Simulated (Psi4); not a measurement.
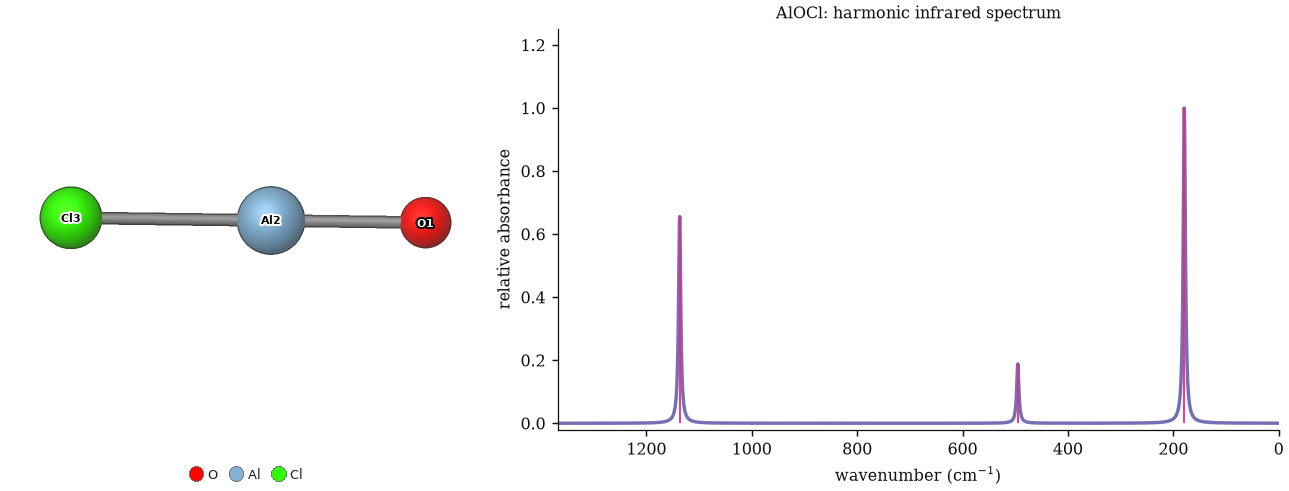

Infrared spectrum of AlOCl, SMILES [O]=[Al][Cl], singlet. Unscaled harmonic wavenumbers and double-harmonic intensities, PBE0/def2-TZVP (dispersion D4), Psi4, at a geometry relaxed at this level, isolated molecule. Modes within 2 cm⁻¹ of each other count as one line, with their intensities summed. Lorentzian lines of 5 cm⁻¹ full width. Close modes add up in the curve.

Question: List the modes.

Answer:
| cm⁻¹ | km/mol |
| --- | --- |
| 179.1 (×2) | 144.5 |
| 495.2 | 27.4 |
| 1136.9 | 95.1 |

Cost: the Psi4 run behind this (3 atoms in its input) needed 48 s (wall time) on 2 threads of Intel Xeon Platinum 8259CL (Skylake/Cascade Lake). The command was `psi4 -n 2 alclo.dat alclo.out`. The host was shared with other jobs.
